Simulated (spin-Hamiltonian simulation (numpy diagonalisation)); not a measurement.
# Zeeman diagram of V²⁺

Levels of a spin Hamiltonian for V²⁺ with the field along z. Spin S = 3/2; g = 1.9831; D = 474 MHz.

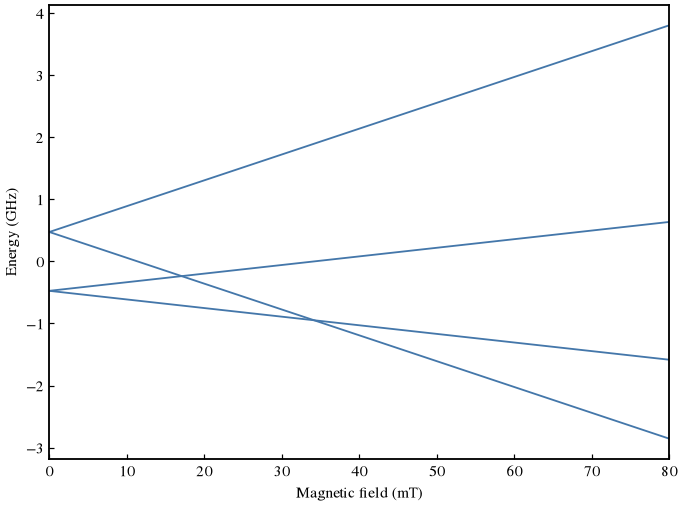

The diagram has 4 levels: 2S + 1 = 4 for the electron spin; the nucleus is left out. At zero field they fall into two groups, 948 MHz apart. The splitting is the zero-field splitting of the electron spin. Levels 1 and 2, counted from below, cross at 34.2 mT. Levels 2 and 3, counted from below, cross at 17.1 mT.

Unless a measurement is named, the values are calculated.
